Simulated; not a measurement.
# Molecular dynamics of GeCl$_{2}$F$_{2}$ (part 1 of 3)

The run: molecular dynamics of GeCl$_{2}$F$_{2}$. Method and program: RKS r2SCAN/def2-SVP.

It belongs to a series of runs on one base structure; here: dynamics from the start.

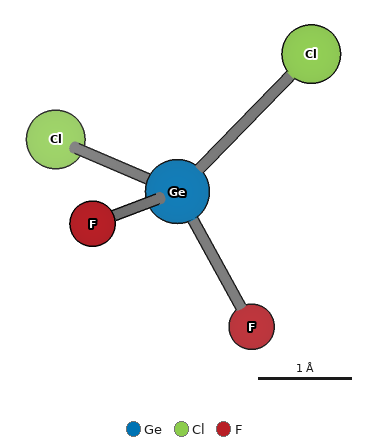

*The starting structure (ball-and-stick view, seen at a tilt). Sticks mark near contacts.*

Input file:
```yaml
crystal:
  periodic: [false, false, false]
  atoms:
    - { symbol: Ge, position_ang: [-0.028425, 0.049815, 0.041116] }
    - { symbol: Cl, position_ang: [0.005765, -0.00981, 2.151886] }
    - { symbol: F, position_ang: [1.578678, 0.009373, -0.551652] }
    - { symbol: Cl, position_ang: [-1.011869, 1.753365, -0.727533] }
    - { symbol: F, position_ang: [-0.796849, -1.362143, -0.551917] }
basis:
  gaussian: { orbitals: def2-SVP }
hamiltonian:
  xc: r2scan
md:
  timestep: 1.0
  n_steps: 100
  ensemble: nve
  temperature: 500.0
  initial_velocities: maxwell_boltzmann
  seed: 987987
```

Command:
```bash
dft run input.yaml --threads 2 --pin off --max-ram 3072MiB --backend cpu --events-out ev --progress --plain --runs-dir out
```

What the program printed:
```
Engine: dft, x86_64-unknown-linux-gnu
Functional definition: r2SCAN
  parameter k0 = 0.174
  parameter k1 = 0.065
  parameter a1 = 4.9479
  exchange = r2scan_x(k0 = k0, k1 = k1, a1 = a1)
  correlation = r2scan_c
1037 factors; their error is unknown
mean field evaluation 1: about -86975.0241 eV, gradient 4.7e1 eV
mean field evaluation 2: about -86962.3904 eV, gradient 1.0e2 eV
mean field evaluation 4: about -86978.4460 eV, gradient 3.7e0 eV
mean field evaluation 8: about -86978.4750 eV, gradient 1.4e-2 eV
mean field evaluation 16: about -86978.3993 eV, gradient 5.3e-5 eV
mean field -86978.39933087 eV, -3196.3972193330 hartree, gradient 5.3e-5 eV, S^2 0.000000; 0 other end points of the search recorded, 0 dependent functions left out
the calculation of the forces begins
reference -86978.39933763 eV, -3196.3972195814 hartree; 42, 42 occupied and 54, 54 virtual orbitals, 1037 factors
md step     0: t =     0.00 fs  T =   500.0 K  F+E_penalty+E_count = -86978.39933087 eV  E_kin = 0.193890 eV  conserved = -86978.20544087 eV  (27 SCF iters)
these checks for a lower state are left out or cut short: starts, cluster_reference, orbital_swaps, neighbouring_geometries, increment
1037 factors; their error is unknown
mean field -86978.39814067 eV, -3196.3971755938 hartree, gradient 2.7e-5 eV, S^2 0.000000; 0 other end points of the search recorded, 0 dependent functions left out
the calculation of the forces begins
reference -86978.39814743 eV, -3196.3971758421 hartree; 42, 42 occupied and 54, 54 virtual orbitals, 1037 factors
md step     1: t =     1.00 fs  T =   496.9 K  F+E_penalty+E_count = -86978.39814067 eV  E_kin = 0.192698 eV  conserved = -86978.20544302 eV  (30 SCF iters)
[... from here on the SCF iterations and repeated set-up lines of each step are left out, up to the last step ...]
md step     2: t =     2.00 fs  T =   488.1 K  F+E_penalty+E_count = -86978.39472966 eV  E_kin = 0.189290 eV  conserved = -86978.20543994 eV  (31 SCF iters)
md step     3: t =     3.00 fs  T =   473.8 K  F+E_penalty+E_count = -86978.38916514 eV  E_kin = 0.183734 eV  conserved = -86978.20543163 eV  (31 SCF iters)
md step     4: t =     4.00 fs  T =   454.3 K  F+E_penalty+E_count = -86978.38159764 eV  E_kin = 0.176179 eV  conserved = -86978.20541814 eV  (31 SCF iters)
md step     5: t =     5.00 fs  T =   430.3 K  F+E_penalty+E_count = -86978.37225871 eV  E_kin = 0.166858 eV  conserved = -86978.20540023 eV  (31 SCF iters)
md step     6: t =     6.00 fs  T =   402.5 K  F+E_penalty+E_count = -86978.36145327 eV  E_kin = 0.156076 eV  conserved = -86978.20537771 eV  (31 SCF iters)
md step     7: t =     7.00 fs  T =   371.9 K  F+E_penalty+E_count = -86978.34955275 eV  E_kin = 0.144201 eV  conserved = -86978.20535199 eV  (31 SCF iters)
md step     8: t =     8.00 fs  T =   339.5 K  F+E_penalty+E_count = -86978.33697901 eV  E_kin = 0.131655 eV  conserved = -86978.20532410 eV  (31 SCF iters)
md step     9: t =     9.00 fs  T =   306.6 K  F+E_penalty+E_count = -86978.32418702 eV  E_kin = 0.118892 eV  conserved = -86978.20529542 eV  (31 SCF iters)
md step    10: t =    10.00 fs  T =   274.3 K  F+E_penalty+E_count = -86978.31164424 eV  E_kin = 0.106377 eV  conserved = -86978.20526695 eV  (31 SCF iters)
md step    11: t =    11.00 fs  T =   243.9 K  F+E_penalty+E_count = -86978.29981046 eV  E_kin = 0.094570 eV  conserved = -86978.20524024 eV  (31 SCF iters)
md step    12: t =    12.00 fs  T =   216.4 K  F+E_penalty+E_count = -86978.28911528 eV  E_kin = 0.083899 eV  conserved = -86978.20521663 eV  (31 SCF iters)
md step    13: t =    13.00 fs  T =   192.7 K  F+E_penalty+E_count = -86978.27993716 eV  E_kin = 0.074740 eV  conserved = -86978.20519735 eV  (31 SCF iters)
md step    14: t =    14.00 fs  T =   173.8 K  F+E_penalty+E_count = -86978.27258446 eV  E_kin = 0.067401 eV  conserved = -86978.20518340 eV  (32 SCF iters)
md step    15: t =    15.00 fs  T =   160.2 K  F+E_penalty+E_count = -86978.26727990 eV  E_kin = 0.062104 eV  conserved = -86978.20517547 eV  (32 SCF iters)
md step    16: t =    16.00 fs  T =   152.1 K  F+E_penalty+E_count = -86978.26415007 eV  E_kin = 0.058976 eV  conserved = -86978.20517417 eV  (33 SCF iters)
md step    17: t =    17.00 fs  T =   149.7 K  F+E_penalty+E_count = -86978.26321907 eV  E_kin = 0.058040 eV  conserved = -86978.20517895 eV  (29 SCF iters)
md step    18: t =    18.00 fs  T =   152.7 K  F+E_penalty+E_count = -86978.26441091 eV  E_kin = 0.059221 eV  conserved = -86978.20518964 eV  (32 SCF iters)
md step    19: t =    19.00 fs  T =   160.8 K  F+E_penalty+E_count = -86978.26755504 eV  E_kin = 0.062350 eV  conserved = -86978.20520548 eV  (32 SCF iters)
md step    20: t =    20.00 fs  T =   173.2 K  F+E_penalty+E_count = -86978.27239862 eV  E_kin = 0.067173 eV  conserved = -86978.20522544 eV  (32 SCF iters)
md step    21: t =    21.00 fs  T =   189.2 K  F+E_penalty+E_count = -86978.27862262 eV  E_kin = 0.073374 eV  conserved = -86978.20524828 eV  (32 SCF iters)
md step    22: t =    22.00 fs  T =   207.8 K  F+E_penalty+E_count = -86978.28586105 eV  E_kin = 0.080588 eV  conserved = -86978.20527269 eV  (32 SCF iters)
md step    23: t =    23.00 fs  T =   228.0 K  F+E_penalty+E_count = -86978.29372179 eV  E_kin = 0.088424 eV  conserved = -86978.20529736 eV  (32 SCF iters)
md step    24: t =    24.00 fs  T =   248.8 K  F+E_penalty+E_count = -86978.30180740 eV  E_kin = 0.096487 eV  conserved = -86978.20532086 eV  (32 SCF iters)
md step    25: t =    25.00 fs  T =   269.2 K  F+E_penalty+E_count = -86978.30973510 eV  E_kin = 0.104393 eV  conserved = -86978.20534215 eV  (31 SCF iters)
md step    26: t =    26.00 fs  T =   288.3 K  F+E_penalty+E_count = -86978.31715327 eV  E_kin = 0.111792 eV  conserved = -86978.20536102 eV  (32 SCF iters)
md step    27: t =    27.00 fs  T =   305.3 K  F+E_penalty+E_count = -86978.32375191 eV  E_kin = 0.118375 eV  conserved = -86978.20537653 eV  (32 SCF iters)
md step    28: t =    28.00 fs  T =   319.5 K  F+E_penalty+E_count = -86978.32927193 eV  E_kin = 0.123884 eV  conserved = -86978.20538841 eV  (32 SCF iters)
md step    29: t =    29.00 fs  T =   330.4 K  F+E_penalty+E_count = -86978.33350847 eV  E_kin = 0.128112 eV  conserved = -86978.20539657 eV  (29 SCF iters)
md step    30: t =    30.00 fs  T =   337.6 K  F+E_penalty+E_count = -86978.33631335 eV  E_kin = 0.130912 eV  conserved = -86978.20540114 eV  (29 SCF iters)
md step    31: t =    31.00 fs  T =   340.9 K  F+E_penalty+E_count = -86978.33759544 eV  E_kin = 0.132194 eV  conserved = -86978.20540190 eV  (29 SCF iters)
md step    32: t =    32.00 fs  T =   340.2 K  F+E_penalty+E_count = -86978.33731952 eV  E_kin = 0.131920 eV  conserved = -86978.20539987 eV  (31 SCF iters)
md step    33: t =    33.00 fs  T =   335.5 K  F+E_penalty+E_count = -86978.33549856 eV  E_kin = 0.130103 eV  conserved = -86978.20539527 eV  (29 SCF iters)
md step    34: t =    34.00 fs  T =   327.0 K  F+E_penalty+E_count = -86978.33218805 eV  E_kin = 0.126800 eV  conserved = -86978.20538841 eV  (29 SCF iters)
md step    35: t =    35.00 fs  T =   314.9 K  F+E_penalty+E_count = -86978.32748080 eV  E_kin = 0.122101 eV  conserved = -86978.20537979 eV  (29 SCF iters)
md step    36: t =    36.00 fs  T =   299.5 K  F+E_penalty+E_count = -86978.32150199 eV  E_kin = 0.116133 eV  conserved = -86978.20536921 eV  (29 SCF iters)
md step    37: t =    37.00 fs  T =   281.2 K  F+E_penalty+E_count = -86978.31440676 eV  E_kin = 0.109050 eV  conserved = -86978.20535710 eV  (28 SCF iters)
md step    38: t =    38.00 fs  T =   260.5 K  F+E_penalty+E_count = -86978.30637505 eV  E_kin = 0.101031 eV  conserved = -86978.20534390 eV  (29 SCF iters)
md step    39: t =    39.00 fs  T =   238.0 K  F+E_penalty+E_count = -86978.29760636 eV  E_kin = 0.092277 eV  conserved = -86978.20532981 eV  (29 SCF iters)
md step    40: t =    40.00 fs  T =   214.0 K  F+E_penalty+E_count = -86978.28831571 eV  E_kin = 0.083001 eV  conserved = -86978.20531514 eV  (29 SCF iters)
md step    41: t =    41.00 fs  T =   189.4 K  F+E_penalty+E_count = -86978.27872975 eV  E_kin = 0.073430 eV  conserved = -86978.20530005 eV  (29 SCF iters)
md step    42: t =    42.00 fs  T =   164.5 K  F+E_penalty+E_count = -86978.26908318 eV  E_kin = 0.063798 eV  conserved = -86978.20528477 eV  (29 SCF iters)
md step    43: t =    43.00 fs  T =   140.1 K  F+E_penalty+E_count = -86978.25961436 eV  E_kin = 0.054345 eV  conserved = -86978.20526954 eV  (29 SCF iters)
md step    44: t =    44.00 fs  T =   116.8 K  F+E_penalty+E_count = -86978.25056079 eV  E_kin = 0.045306 eV  conserved = -86978.20525491 eV  (29 SCF iters)
md step    45: t =    45.00 fs  T =    95.2 K  F+E_penalty+E_count = -86978.24215302 eV  E_kin = 0.036912 eV  conserved = -86978.20524111 eV  (33 SCF iters)
md step    46: t =    46.00 fs  T =    75.8 K  F+E_penalty+E_count = -86978.23460931 eV  E_kin = 0.029381 eV  conserved = -86978.20522845 eV  (33 SCF iters)
md step    47: t =    47.00 fs  T =    59.1 K  F+E_penalty+E_count = -86978.22812987 eV  E_kin = 0.022913 eV  conserved = -86978.20521735 eV  (33 SCF iters)
md step    48: t =    48.00 fs  T =    45.6 K  F+E_penalty+E_count = -86978.22289085 eV  E_kin = 0.017683 eV  conserved = -86978.20520810 eV  (33 SCF iters)
md step    49: t =    49.00 fs  T =    35.7 K  F+E_penalty+E_count = -86978.21903920 eV  E_kin = 0.013838 eV  conserved = -86978.20520102 eV  (25 SCF iters)
md step    50: t =    50.00 fs  T =    29.6 K  F+E_penalty+E_count = -86978.21668773 eV  E_kin = 0.011491 eV  conserved = -86978.20519634 eV  (25 SCF iters)
md step    51: t =    51.00 fs  T =    27.6 K  F+E_penalty+E_count = -86978.21591114 eV  E_kin = 0.010717 eV  conserved = -86978.20519424 eV  (25 SCF iters)
md step    52: t =    52.00 fs  T =    29.8 K  F+E_penalty+E_count = -86978.21674296 eV  E_kin = 0.011548 eV  conserved = -86978.20519483 eV  (25 SCF iters)
md step    53: t =    53.00 fs  T =    36.0 K  F+E_penalty+E_count = -86978.21917358 eV  E_kin = 0.013975 eV  conserved = -86978.20519816 eV  (25 SCF iters)
md step    54: t =    54.00 fs  T =    46.3 K  F+E_penalty+E_count = -86978.22314982 eV  E_kin = 0.017946 eV  conserved = -86978.20520425 eV  (25 SCF iters)
md step    55: t =    55.00 fs  T =    60.2 K  F+E_penalty+E_count = -86978.22857534 eV  E_kin = 0.023363 eV  conserved = -86978.20521282 eV  (25 SCF iters)
md step    56: t =    56.00 fs  T =    77.6 K  F+E_penalty+E_count = -86978.23531348 eV  E_kin = 0.030090 eV  conserved = -86978.20522365 eV  (33 SCF iters)
md step    57: t =    57.00 fs  T =    97.9 K  F+E_penalty+E_count = -86978.24319076 eV  E_kin = 0.037954 eV  conserved = -86978.20523646 eV  (28 SCF iters)
md step    58: t =    58.00 fs  T =   120.6 K  F+E_penalty+E_count = -86978.25200211 eV  E_kin = 0.046751 eV  conserved = -86978.20525085 eV  (30 SCF iters)
md step    59: t =    59.00 fs  T =   145.1 K  F+E_penalty+E_count = -86978.26151696 eV  E_kin = 0.056251 eV  conserved = -86978.20526611 eV  (30 SCF iters)
md step    60: t =    60.00 fs  T =   170.7 K  F+E_penalty+E_count = -86978.27148783 eV  E_kin = 0.066206 eV  conserved = -86978.20528230 eV  (30 SCF iters)
md step    61: t =    61.00 fs  T =   196.9 K  F+E_penalty+E_count = -86978.28165666 eV  E_kin = 0.076358 eV  conserved = -86978.20529856 eV  (29 SCF iters)
md step    62: t =    62.00 fs  T =   222.9 K  F+E_penalty+E_count = -86978.29176461 eV  E_kin = 0.086450 eV  conserved = -86978.20531444 eV  (29 SCF iters)
md step    63: t =    63.00 fs  T =   248.2 K  F+E_penalty+E_count = -86978.30155962 eV  E_kin = 0.096230 eV  conserved = -86978.20532950 eV  (29 SCF iters)
md step    64: t =    64.00 fs  T =   272.0 K  F+E_penalty+E_count = -86978.31080385 eV  E_kin = 0.105460 eV  conserved = -86978.20534340 eV  (29 SCF iters)
md step    65: t =    65.00 fs  T =   293.8 K  F+E_penalty+E_count = -86978.31927967 eV  E_kin = 0.113924 eV  conserved = -86978.20535578 eV  (29 SCF iters)
md step    66: t =    66.00 fs  T =   313.1 K  F+E_penalty+E_count = -86978.32679484 eV  E_kin = 0.121428 eV  conserved = -86978.20536643 eV  (31 SCF iters)
md step    67: t =    67.00 fs  T =   329.6 K  F+E_penalty+E_count = -86978.33318669 eV  E_kin = 0.127811 eV  conserved = -86978.20537541 eV  (28 SCF iters)
md step    68: t =    68.00 fs  T =   342.8 K  F+E_penalty+E_count = -86978.33832424 eV  E_kin = 0.132942 eV  conserved = -86978.20538209 eV  (28 SCF iters)
md step    69: t =    69.00 fs  T =   352.6 K  F+E_penalty+E_count = -86978.34211211 eV  E_kin = 0.136726 eV  conserved = -86978.20538652 eV  (28 SCF iters)
md step    70: t =    70.00 fs  T =   358.7 K  F+E_penalty+E_count = -86978.34449188 eV  E_kin = 0.139103 eV  conserved = -86978.20538865 eV  (28 SCF iters)
md step    71: t =    71.00 fs  T =   361.2 K  F+E_penalty+E_count = -86978.34544258 eV  E_kin = 0.140054 eV  conserved = -86978.20538832 eV  (31 SCF iters)
md step    72: t =    72.00 fs  T =   360.0 K  F+E_penalty+E_count = -86978.34498104 eV  E_kin = 0.139595 eV  conserved = -86978.20538603 eV  (31 SCF iters)
md step    73: t =    73.00 fs  T =   355.3 K  F+E_penalty+E_count = -86978.34315903 eV  E_kin = 0.137777 eV  conserved = -86978.20538176 eV  (29 SCF iters)
md step    74: t =    74.00 fs  T =   347.3 K  F+E_penalty+E_count = -86978.34006219 eV  E_kin = 0.134687 eV  conserved = -86978.20537540 eV  (29 SCF iters)
md step    75: t =    75.00 fs  T =   336.4 K  F+E_penalty+E_count = -86978.33581044 eV  E_kin = 0.130444 eV  conserved = -86978.20536674 eV  (28 SCF iters)
md step    76: t =    76.00 fs  T =   322.9 K  F+E_penalty+E_count = -86978.33055960 eV  E_kin = 0.125204 eV  conserved = -86978.20535575 eV  (29 SCF iters)
md step    77: t =    77.00 fs  T =   307.3 K  F+E_penalty+E_count = -86978.32450095 eV  E_kin = 0.119158 eV  conserved = -86978.20534257 eV  (29 SCF iters)
md step    78: t =    78.00 fs  T =   290.2 K  F+E_penalty+E_count = -86978.31785770 eV  E_kin = 0.112530 eV  conserved = -86978.20532775 eV  (32 SCF iters)
md step    79: t =    79.00 fs  T =   272.2 K  F+E_penalty+E_count = -86978.31087877 eV  E_kin = 0.105567 eV  conserved = -86978.20531138 eV  (32 SCF iters)
md step    80: t =    80.00 fs  T =   254.1 K  F+E_penalty+E_count = -86978.30383462 eV  E_kin = 0.098540 eV  conserved = -86978.20529414 eV  (32 SCF iters)
md step    81: t =    81.00 fs  T =   236.6 K  F+E_penalty+E_count = -86978.29700953 eV  E_kin = 0.091733 eV  conserved = -86978.20527647 eV  (32 SCF iters)
md step    82: t =    82.00 fs  T =   220.3 K  F+E_penalty+E_count = -86978.29069301 eV  E_kin = 0.085434 eV  conserved = -86978.20525924 eV  (32 SCF iters)
md step    83: t =    83.00 fs  T =   206.1 K  F+E_penalty+E_count = -86978.28516752 eV  E_kin = 0.079925 eV  conserved = -86978.20524299 eV  (32 SCF iters)
md step    84: t =    84.00 fs  T =   194.6 K  F+E_penalty+E_count = -86978.28069588 eV  E_kin = 0.075467 eV  conserved = -86978.20522879 eV  (32 SCF iters)
md step    85: t =    85.00 fs  T =   186.4 K  F+E_penalty+E_count = -86978.27750643 eV  E_kin = 0.072289 eV  conserved = -86978.20521753 eV  (32 SCF iters)
md step    86: t =    86.00 fs  T =   182.0 K  F+E_penalty+E_count = -86978.27577983 eV  E_kin = 0.070570 eV  conserved = -86978.20520998 eV  (32 SCF iters)
md step    87: t =    87.00 fs  T =   181.6 K  F+E_penalty+E_count = -86978.27563761 eV  E_kin = 0.070431 eV  conserved = -86978.20520663 eV  (32 SCF iters)
md step    88: t =    88.00 fs  T =   185.5 K  F+E_penalty+E_count = -86978.27713382 eV  E_kin = 0.071926 eV  conserved = -86978.20520785 eV  (32 SCF iters)
md step    89: t =    89.00 fs  T =   193.5 K  F+E_penalty+E_count = -86978.28024993 eV  E_kin = 0.075036 eV  conserved = -86978.20521368 eV  (32 SCF iters)
md step    90: t =    90.00 fs  T =   205.5 K  F+E_penalty+E_count = -86978.28489391 eV  E_kin = 0.079670 eV  conserved = -86978.20522391 eV  (32 SCF iters)
md step    91: t =    91.00 fs  T =   220.9 K  F+E_penalty+E_count = -86978.29090357 eV  E_kin = 0.085665 eV  conserved = -86978.20523813 eV  (32 SCF iters)
md step    92: t =    92.00 fs  T =   239.3 K  F+E_penalty+E_count = -86978.29805380 eV  E_kin = 0.092798 eV  conserved = -86978.20525588 eV  (32 SCF iters)
md step    93: t =    93.00 fs  T =   259.9 K  F+E_penalty+E_count = -86978.30606617 eV  E_kin = 0.100790 eV  conserved = -86978.20527579 eV  (31 SCF iters)
md step    94: t =    94.00 fs  T =   281.9 K  F+E_penalty+E_count = -86978.31462368 eV  E_kin = 0.109327 eV  conserved = -86978.20529717 eV  (32 SCF iters)
md step    95: t =    95.00 fs  T =   304.5 K  F+E_penalty+E_count = -86978.32338439 eV  E_kin = 0.118066 eV  conserved = -86978.20531885 eV  (31 SCF iters)
md step    96: t =    96.00 fs  T =   326.6 K  F+E_penalty+E_count = -86978.33199752 eV  E_kin = 0.126658 eV  conserved = -86978.20534002 eV  (29 SCF iters)
md step    97: t =    97.00 fs  T =   347.5 K  F+E_penalty+E_count = -86978.34011840 eV  E_kin = 0.134758 eV  conserved = -86978.20536008 eV  (32 SCF iters)
md step    98: t =    98.00 fs  T =   366.3 K  F+E_penalty+E_count = -86978.34742169 eV  E_kin = 0.142043 eV  conserved = -86978.20537822 eV  (31 SCF iters)
md step    99: t =    99.00 fs  T =   382.2 K  F+E_penalty+E_count = -86978.35361343 eV  E_kin = 0.148220 eV  conserved = -86978.20539348 eV  (31 SCF iters)
these checks for a lower state are left out or cut short: starts, cluster_reference, orbital_swaps, neighbouring_geometries, increment
1037 factors; their error is unknown
mean field -86978.35844242 eV, -3196.3957167099 hartree, gradient 9.2e-6 eV, S^2 0.000000; 0 other end points of the search recorded, 0 dependent functions left out
the calculation of the forces begins
reference -86978.35844919 eV, -3196.3957169590 hartree; 42, 42 occupied and 54, 54 virtual orbitals, 1037 factors
1037 factors; their error is unknown
mean field evaluation 736: about -86962.2992 eV, gradient 1.0e2 eV
mean field -86978.35844242 eV, -3196.3957167099 hartree, gradient 9.2e-6 eV, S^2 0.000000; 1 other end points of the search recorded, 0 dependent functions left out
the calculation of the forces begins
reference -86978.35844919 eV, -3196.3957169590 hartree; 42, 42 occupied and 54, 54 virtual orbitals, 1037 factors
md step   100: t =   100.00 fs  T =   394.6 K  F+E_penalty+E_count = -86978.35844242 eV  E_kin = 0.153037 eV  conserved = -86978.20540552 eV  (29 SCF iters)
```

Timing: the r2SCAN/def2-SVP dynamics run behind this (5 atoms in its input) took 2.9 min of wall time on 2 threads of Intel Xeon 6975P-C (Granite Rapids), with a peak memory of 0.18 GiB. The host was shared with other jobs. The program was a development build.
